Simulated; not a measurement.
# Gap series from V(100) / 4.75 Å vacuum / V(100)

Aim: how fast does the conductance fall with the vacuum gap, starting from V(100) / 4.75 Å vacuum / V(100)?

Program: an electronic-structure code. Level of theory: plane-wave DFT, PBEsol, PAW files; density and current solved under bias between two reservoirs (Landauer), atoms on ideal sites; PAW set soft_1. Results are calculated unless marked as measured.

## Step 1: The starting structure

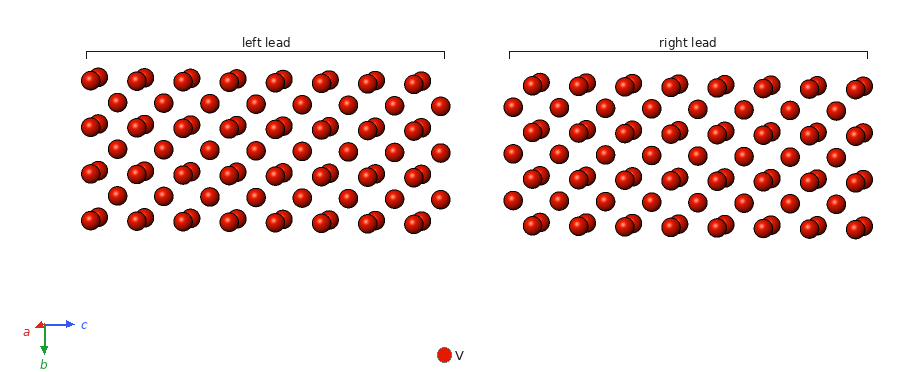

The cell as given, from the side, with the c axis across the page (vanadium red). 1×3×1 cells are drawn. Some periodic images of atoms are drawn too.

The cell holds 32 atoms: 32 V. Its edges and angles: a = 3.026 Å, b = 3.026 Å, c = 64.140 Å, α = 90.0°, β = 90.0°, γ = 90.0°. It derives from V. Regions: left lead, 16 atoms (16 V); right lead, 16 atoms (16 V). Vacuum lies along c.

## Step 2: Gap of 4.75 Å

The density is solved on a 6×6 mesh with one point along the slab's normal, since vacuum closes the cell; the transmission takes a finer 18×18 mesh, because tunnelling weighs small parts of the zone. The current is taken at 300 K, and the energy step of 0.036 eV resolves that Fermi function; the density is filled with the wider smearing of 0.1 eV, which the coarser mesh needs. The outer part of each lead acts as a reservoir.

1

Contents of input.yaml:

```yaml
crystal:
  lattice:
    - [3.026, 0.0, 0.0]
    - [0.0, 3.026, 0.0]
    - [0.0, 0.0, 64.14]
  atoms:
    - { symbol: V, position: [0.0, 0.0, 0.1091362644] }
    - { symbol: V, position: [0.5, 0.5, 0.1327252884] }
    - { symbol: V, position: [0.0, 0.0, 0.1563143124] }
    - { symbol: V, position: [0.5, 0.5, 0.1799033365] }
    - { symbol: V, position: [0.0, 0.0, 0.2034923605] }
    - { symbol: V, position: [0.5, 0.5, 0.2270813845] }
    - { symbol: V, position: [0.0, 0.0, 0.2506704085] }
    - { symbol: V, position: [0.5, 0.5, 0.2742594325] }
    - { symbol: V, position: [0.0, 0.0, 0.2978484565] }
    - { symbol: V, position: [0.5, 0.5, 0.3214374805] }
    - { symbol: V, position: [0.0, 0.0, 0.3450265045] }
    - { symbol: V, position: [0.5, 0.5, 0.3686155285] }
    - { symbol: V, position: [0.0, 0.0, 0.3922045525] }
    - { symbol: V, position: [0.5, 0.5, 0.4157935766] }
    - { symbol: V, position: [0.0, 0.0, 0.4393826006] }
    - { symbol: V, position: [0.5, 0.5, 0.4629716246] }
    - { symbol: V, position: [0.5, 0.5, 0.5370283754] }
    - { symbol: V, position: [0.0, 0.0, 0.5606173994] }
    - { symbol: V, position: [0.5, 0.5, 0.5842064234] }
    - { symbol: V, position: [0.0, 0.0, 0.6077954475] }
    - { symbol: V, position: [0.5, 0.5, 0.6313844715] }
    - { symbol: V, position: [0.0, 0.0, 0.6549734955] }
    - { symbol: V, position: [0.5, 0.5, 0.6785625195] }
    - { symbol: V, position: [0.0, 0.0, 0.7021515435] }
    - { symbol: V, position: [0.5, 0.5, 0.7257405675] }
    - { symbol: V, position: [0.0, 0.0, 0.7493295915] }
    - { symbol: V, position: [0.5, 0.5, 0.7729186155] }
    - { symbol: V, position: [0.0, 0.0, 0.7965076395] }
    - { symbol: V, position: [0.5, 0.5, 0.8200966635] }
    - { symbol: V, position: [0.0, 0.0, 0.8436856876] }
    - { symbol: V, position: [0.5, 0.5, 0.8672747116] }
    - { symbol: V, position: [0.0, 0.0, 0.8908637356] }
kpoints:
  mp_grid: { grid: [6, 6, 1] }
hamiltonian:
  xc: pbesol
  pseudopotentials: { kind: paw, paw: { folder: soft_1 }, xc_functional: pbe }
scf:
  occupations: { method: fermi_dirac, width: 0.1 }
  max_iter: 80
output:
  current_voltage:
    leads: [[7, 9], [23, 25]]
    bias: [0.6]
    kmesh: [18, 18]
    de: 0.036
    electrode_ends: [15, 16]
  write_potential: true
  write_density: true
  volumetric_format: npy
  elf: true
```

Run with:

```
$ dft run input.yaml --threads 4 --pin off --max-ram 15360MiB --backend cpu --events-out ev --progress --plain --runs-dir out
```

Numbers of over 12 decimals in the logs are rounded to 6 here.

What it wrote:

```text
Engine: dft, x86_64-unknown-linux-gnu
Pseudopotentials: kind: paw
Pseudopotential: V, paw, valence charge 13, recommended cutoff 420 eV (normal), soft_1/V.paw
Functional definition: PBEsol
  exchange = pbesol_x
  correlation = pbesol_c
Crystal: 32 atoms, lattice volume = 587.309 Å³
Basis set: ecut = 420 eV, 11327 PW (Γ)
Bands: 250, of which v1, the nominal top of the filled ones, is band 208 counted from 1 (207 counted from 0)
Symmetry: 16 space group operations
Space group: P4/mmm (ITA 123), of the structure as read, at distance tolerance 8.4e-5 Å
k-points: 10 of 36
Non-local potential: V, projectors of the file, l = 0: 3, l = 1: 2, l = 2: 3, l = 3: 1
PAW form: soft (Blöchl's): semilocal exchange-correlation on the pseudo side does not see the compensation charge
PAW frozen core: V, regenerated for the run's functional, and the local potential with it (the file was generated under x = pbe(κ = 0.804, μ = 0.219515), c = pbe(β = 0.066725))
PAW one-centre angular grid: V, 590 points (default); XC on 64 Gauss nodes
Initial density: superposition of atomic densities (neutral atoms: chi_scale 0, normalization atom)
Initial wavefunctions: pseudopotential atomic-orbital guess
Functional: x = pbesol(κ = 0.804, μ = 0.123457), c = pbesol(β = 0.046)
SCF iter   1: F=—  HF=-92351.226596 eV  |F-HF|=—  |Δ(HF+E_count)|=         —  Δρ=1.14e-1  dr2=1.54e3  ethr=3.10e-3  ⟨swp⟩=8.4  Hψ=10412  notcnv=0
preconditioner: auto → LDOS  [metal: Δε(μ)=0.016 eV  Ē_g=3.465 eV  σ=0.100 eV  W_gap=0.04  n_scr=176 (ndim 8)  ℏωp=19.4 eV  f_vac=0.195  D(μ)=33.77/eV (n_scr^D=376)  β→1.0]
SCF iter   2: F=—  HF=-92390.244490 eV  |F-HF|=—  |Δ(HF+E_count)|=    3.90e1  Δρ=2.74e-1  dr2=7.30e3  ethr=3.10e-3  ⟨swp⟩=18.5  Hψ=26871  notcnv=0  defer=5  recentre
SCF iter   3: F=—  HF=-92329.396565 eV  |F-HF|=—  |Δ(HF+E_count)|=    6.08e1  Δρ=7.72e-2  dr2=4.73e2  ethr=3.10e-3  ⟨swp⟩=15.3  Hψ=15907  notcnv=0  defer=12
SCF iter   4: F=—  HF=-92324.963800 eV  |F-HF|=—  |Δ(HF+E_count)|=    4.43e0  Δρ=3.53e-2  dr2=1.42e2  ethr=3.10e-3  ⟨swp⟩=10.1  Hψ=9039  notcnv=0  defer=16
SCF iter   5: F=—  HF=-92323.677265 eV  |F-HF|=—  |Δ(HF+E_count)|=    1.29e0  Δρ=1.51e-2  dr2=3.82e1  ethr=3.10e-3  ⟨swp⟩=4.6  Hψ=4396  notcnv=0  defer=2
SCF iter   6: F=—  HF=-92322.496250 eV  |F-HF|=—  |Δ(HF+E_count)|=    1.18e0  Δρ=1.13e-2  dr2=1.15e1  ethr=3.10e-3  ⟨swp⟩=3.7  Hψ=3766  notcnv=0
SCF iter   7: F=—  HF=-92322.441043 eV  |F-HF|=—  |Δ(HF+E_count)|=   5.52e-2  Δρ=5.68e-3  dr2=1.33e0  ethr=2.75e-3  ⟨swp⟩=4.6  Hψ=4720  notcnv=0  defer=1
SCF iter   8: F=—  HF=-92322.454924 eV  |F-HF|=—  |Δ(HF+E_count)|=   1.39e-2  Δρ=3.90e-3  dr2=1.09e0  ethr=3.19e-4  ⟨swp⟩=5.5  Hψ=5079  notcnv=0  defer=2
SCF iter   9: F=—  HF=-92322.397151 eV  |F-HF|=—  |Δ(HF+E_count)|=   5.78e-2  Δρ=1.48e-3  dr2=8.43e-2  ethr=2.63e-4  ⟨swp⟩=2.5  Hψ=3246  notcnv=0  defer=1
SCF iter  10: F=—  HF=-92322.388601 eV  |F-HF|=—  |Δ(HF+E_count)|=   8.55e-3  Δρ=2.83e-4  dr2=4.95e-3  ethr=2.03e-5  ⟨swp⟩=2.5  Hψ=3394  notcnv=0
SCF iter  11: F=—  HF=-92322.388933 eV  |F-HF|=—  |Δ(HF+E_count)|=   3.32e-4  Δρ=1.63e-4  dr2=2.02e-3  ethr=1.19e-6  ⟨swp⟩=2.8  Hψ=4028  notcnv=0
SCF iter  12: F=—  HF=-92322.389008 eV  |F-HF|=—  |Δ(HF+E_count)|=   7.46e-5  Δρ=5.73e-5  dr2=1.26e-4  ethr=4.86e-7  ⟨swp⟩=2.2  Hψ=2921  notcnv=0
SCF iter  13: F=—  HF=-92322.389059 eV  |F-HF|=—  |Δ(HF+E_count)|=   5.14e-5  Δρ=2.21e-5  dr2=3.03e-5  ethr=3.02e-8  ⟨swp⟩=2.6  Hψ=4252  notcnv=0
SCF iter  14: F=—  HF=-92322.389759 eV  |F-HF|=—  |Δ(HF+E_count)|=   7.00e-4  Δρ=5.80e-6  dr2=1.92e-6  ethr=7.28e-9  ⟨swp⟩=2.3  Hψ=3028  notcnv=0
SCF iter  15: F=—  HF=-92322.389759 eV  |F-HF|=—  |Δ(HF+E_count)|=   3.31e-7  Δρ=2.58e-6  dr2=1.88e-7  ethr=4.63e-10  ⟨swp⟩=3.1  Hψ=4212  notcnv=0
SCF iter  16: F=-92322.389759 eV  HF=-92322.389759 eV  |F-HF|=6.53e-9  |Δ(HF+E_count)|=   2.71e-8  Δρ=6.64e-7  dr2=9.62e-9  ethr=2.40e-11  ⟨swp⟩=28.5  Hψ=11821  notcnv=0
SCF 1 converged in 16 iterations: F = -92322.389759 eV  dr2 = 9.62e-9
  greatest PAW one-centre occupation: 1.000 electrons in one spin orbital (limit 2), on the V atom at site 17 (counted from 0), in its partial waves of l = 0
bias +0 V, iteration  1: dr2 2.40e-1 eV, mean Fermi level 11.1877 eV
bias +0 V, iteration  2: dr2 2.26e-3 eV, mean Fermi level 11.1888 eV
bias +0 V, iteration  3: dr2 6.29e-4 eV, mean Fermi level 11.1874 eV
bias +0 V, iteration  4: dr2 6.67e-5 eV, mean Fermi level 11.1883 eV
bias +0 V, iteration  5: dr2 2.79e-5 eV, mean Fermi level 11.1884 eV
bias +0 V, iteration  6: dr2 6.31e-6 eV, mean Fermi level 11.1885 eV
bias +0 V, iteration  7: dr2 2.11e-7 eV, mean Fermi level 11.1885 eV
bias +0 V, iteration  8: dr2 3.13e-8 eV, mean Fermi level 11.1886 eV
bias +0.6 V, iteration  1: dr2 4.39e3 eV, mean Fermi level 11.2199 eV
bias +0.6 V, iteration  2: dr2 5.68e2 eV, mean Fermi level 11.1985 eV
bias +0.6 V, iteration  3: dr2 1.01e2 eV, mean Fermi level 11.1822 eV
bias +0.6 V, iteration  4: dr2 1.07e-1 eV, mean Fermi level 11.1898 eV
bias +0.6 V, iteration  5: dr2 3.27e-2 eV, mean Fermi level 11.1898 eV
bias +0.6 V, iteration  6: dr2 3.96e-3 eV, mean Fermi level 11.1894 eV
bias +0.6 V, iteration  7: dr2 8.98e-5 eV, mean Fermi level 11.1895 eV
bias +0.6 V, iteration  8: dr2 2.08e-5 eV, mean Fermi level 11.1893 eV
bias +0.6 V, iteration  9: dr2 2.98e-6 eV, mean Fermi level 11.1892 eV
bias +0.6 V, iteration 10: dr2 7.66e-7 eV, mean Fermi level 11.1891 eV
bias +0.6 V, iteration 11: dr2 1.33e-7 eV, mean Fermi level 11.1891 eV
bias +0.6 V, iteration 12: dr2 2.61e-8 eV, mean Fermi level 11.1891 eV
transmission: 161 of 1595 steps passed
transmission: 319 of 1595 steps passed
[...]
transmission: 1595 of 1595 steps passed
WARN: The output density's exchange-correlation potential varies sharply where the density is thin. Do not read a vacuum level from v_tot or v_xc, or from such a field of the output density. On a cell that repeats whose density bears no net charge and no dipole along the vacuum's axis use v_es (v_loc + v_h of the components); under efield.dipole_correction with no amplitude use v_es + v_field, which holds any externa [...]
SCF converged after 16 iterations
Free energy (F): -92322.389759 eV
Harris-Foulkes:  -92322.389759 eV  (|F-HF|=6.53e-9)
Internal energy: -92320.569169 eV  (E = F + TS)
E sigma→0 (E₀):  -92321.479464 eV
Entropy (-TS):   -1.820590 eV (-56.893 meV/atom)
Fermi energy:    11.184357 eV
--- Per-component energies (eV) ---
  E_band       = -6840.684325
  E_kinetic    = 9413.728630
  E_local      = -593483.406184  (includes V_loc(G=0)·N_el)
  E_nonlocal   = 2648.143434
  E_hartree    = 292975.228463
  E_xc         = -3637.864978
  E_vxc        = -4620.274539  (∫ρ·V_xc dr)
  E_paw        = -35151.659693  (= ΣΔE_a)
  E_vpaw       = -6749.396073  (= ΣTr[D̂ρ^β])
  E_aug_tail   = 0.031797  (compensation charges beyond the density's cutoff)
  E_ewald      = 234910.439623
  E_core_change = 4.789739  (= ΣΔE_core)
  E_smearing   = -1.820590  (= −TS)
  E_closure    = -0.000000  (closes the sum)
  Σ components = -92322.389759   (vs F -92322.389759, Δ=0.00e0)
--- Band table (eV; the first three rows and the last of 10) ---
  k-point 0: bands = [... 204 lower, 11.5896, 11.6032, 11.6032, 11.6036, 11.6036, 11.6284, 11.6285, 11.7039, ... 38 higher]
  k-point 1: bands = [... 204 lower, 11.3608, 11.3885, 11.4568, 11.4646, 11.5012, 11.5016, 11.5301, 11.5319, ... 38 higher]
  k-point 2: bands = [... 204 lower, 11.2658, 11.2693, 11.3765, 11.3845, 11.4071, 11.4073, 11.4097, 11.4101, ... 38 higher]
  k-point 9: bands = [... 204 lower, 11.0797, 11.0797, 11.0847, 11.0847, 11.5072, 11.5072, 11.5133, 11.5133, ... 38 higher]
--- Current–voltage curve ---
  leads      : [7, 9] from 7.00 to 29.70 and [23, 25] from 34.44 to 57.14 Å, reservoirs outside 21.44 and 42.70
  electrodes : end at 29.70 and 34.44 Å
  density    : 491 bands, filled at a thermal energy of 1.000e-1 eV; current at 300 K
  bias (V)   current (A)   every other point   every other energy   edges, levels   drop (V)   electrons moved   misfit (meV)   iterations
        +0      0.0000e0            0.0000e0             0.0000e0        0.0000e0     +0.000            0.00e0           37.0   8
      +0.6     6.5164e-6           6.9903e-6            6.5007e-6       2.7244e-7     +0.569           2.61e-3           41.6   12
  At 0 V the conductance is 1.5436e-5 S, 1.6858e14 S/m².
```

Run time: 7.2 min. Hardware: 4 threads of Intel Xeon 6975P-C (Granite Rapids), shared host; peak memory 8.5 GiB; 27 min of CPU time.

This run has no spin polarisation, although V can carry a moment.

This step gave:

```
free energy                               : -92322.3898 eV
energy at zero smearing                   : -92321.4795 eV
Fermi energy                              : 11.18 eV
conductance at 0 V                        : 1.69e14 S/m²
conductance at 0 V per cell               : 0.1992 G₀
current at 0.6 V                          : 6.52e-6 A
voltage drop at 0.6 V                     : 0.5688 V
cell area                                 : 9.157 Å²
I/V at the lowest positive bias, per cell : 0.1402 G₀
```

Cell area 9.157 Å². The current through one cell, I by bias:

```csv
bias (V),"current through one cell, I (μA)"
0.000,0
0.600,6.52
```

Curves for up to five of the biases; the window between the two Fermi levels is ±V/2. Transmission per spin, zone mean against energy, zero at the mean Fermi level; read off at these points:

```
energy (eV)    0 V   0.6 V
     -0.576      -   0.120
     -0.504      -  0.0863
     -0.396      -   0.123
     -0.324      -   0.121
     -0.252  0.159   0.116
     -0.216  0.156   0.116
     -0.144  0.133   0.126
     -0.036  0.185   0.109
      0.000  0.217   0.154
      0.036  0.199   0.198
      0.144  0.255   0.130
      0.216  0.297   0.159
      0.252  0.315   0.145
      0.324      -   0.141
      0.396      -   0.148
      0.504      -   0.168
      0.576      -   0.118
```

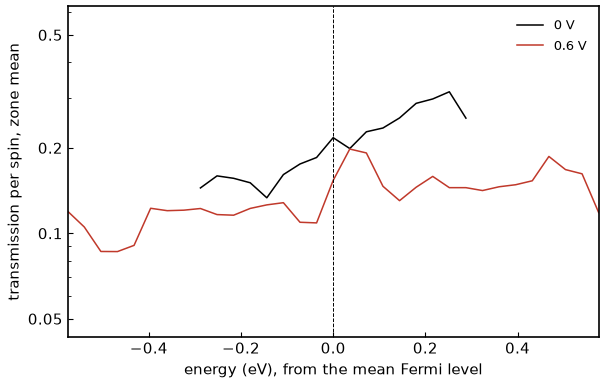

Transmission per spin, zone mean against energy.

Table of open channels of the leads at 0 V, zone mean by energy, zero at the Fermi level:

```
energy (eV)  channels left  channels right
     -0.288           2.77            2.77
     -0.252           2.98            2.98
     -0.216           2.97            2.97
     -0.180           2.80            2.80
     -0.144           2.80            2.80
     -0.108           2.77            2.77
     -0.072           2.61            2.61
     -0.036           2.53            2.53
      0.000           2.44            2.44
      0.036           2.42            2.42
      0.072           2.33            2.33
      0.108           2.22            2.22
      0.144           2.10            2.10
      0.180           2.06            2.06
      0.216           2.01            2.01
      0.252           1.86            1.86
      0.288           1.74            1.74
```

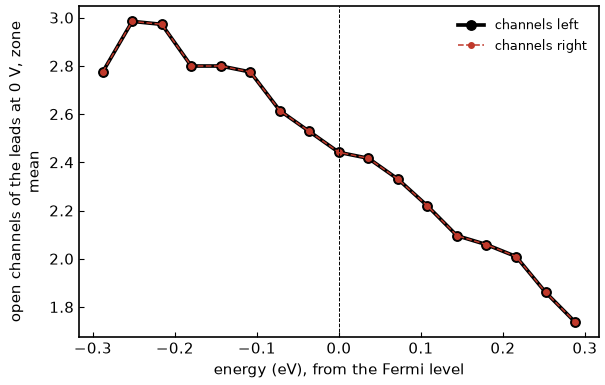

Open channels of the leads at 0 V, zone mean, plotted against energy.

Hartree potential energy less that at 0 V, planar mean, 0.6 V against z:

```csv
z (Å),"Hartree potential energy less that at 0 V, planar mean, 0.6 V (eV)"
5,0.295
10,0.300
15,0.297
20,0.286
25,0.283
30,0.208
35,-0.227
40,-0.287
45,-0.293
50,-0.298
55,-0.299
60,-0.254
```

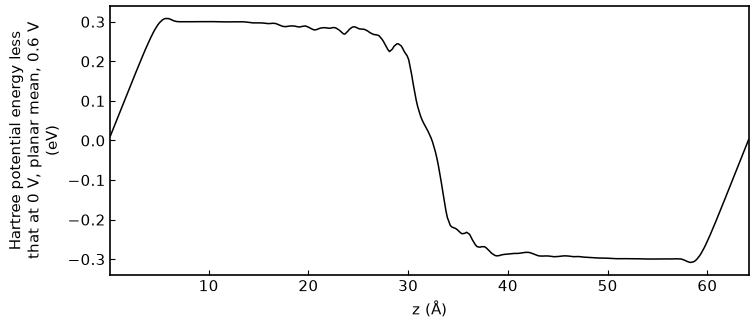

Hartree potential energy less that at 0 V, planar mean, 0.6 V, plotted against z.

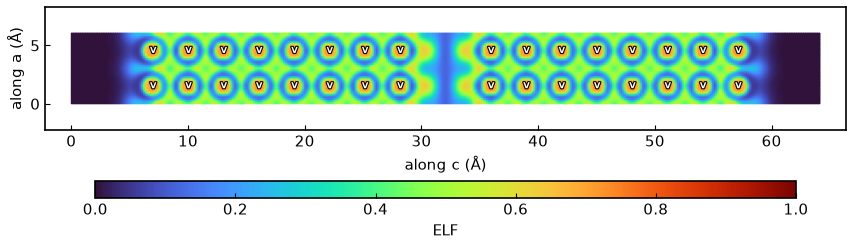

ELF in the ca plane at fractional y = 0.000, with atoms of V within 0.2 Å of it. It is the smooth field of the valence electrons, not physical close to the nuclei. The map starts off the cell's origin, so that atoms lie inside it.

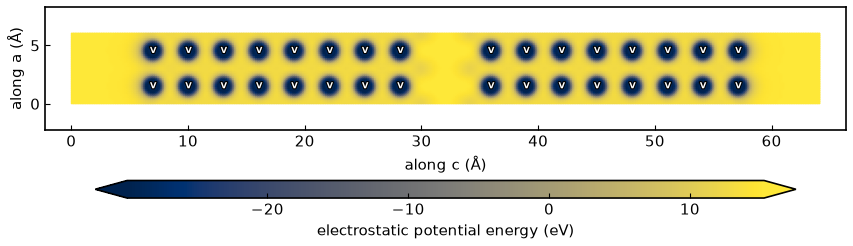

Electrostatic potential energy in the ca plane at fractional y = 0.000, with atoms of V within 0.2 Å of it. With pseudopotentials it is smooth inside the atoms' cores, unlike the true potential. The map starts off the cell's origin, so that atoms lie inside it.

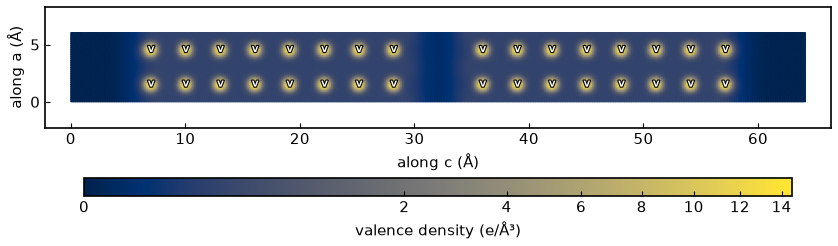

Valence density in the ca plane at fractional y = 0.000, with atoms of V within 0.2 Å of it. It is the smooth field of the valence electrons, not physical close to the nuclei. The map starts off the cell's origin, so that atoms lie inside it. The colour scale is stretched toward low values.

I/V at 0.6 V is 0.1402 G0 per cell. The conductance at 0 V is 1.4 times that: the 0 V transmission averaged over ±0.3 eV is 0.21; the step from there to 0.14 is the change of the transmission under bias.

By hand: at 0.6 V the transmission averages 0.139 per spin between −V/2 and V/2, so I ≈ G0 T V = 7.748×10⁻⁵ S × 0.139 × 0.6 V = 6.5e-6 A, against 6.5e-6 A from the program's sum.

(Part 1 of 2 ends here.)

[Logs are printed without paths, hosts, clocks, repeated set-up lines and the standing remarks that a program may print on its own settings, such as how far it seeks lower states.]

[Hosts, paths, dates, database ids (printed as entryN), source tags and the programs' standing remarks are cut or masked in the printed files.]
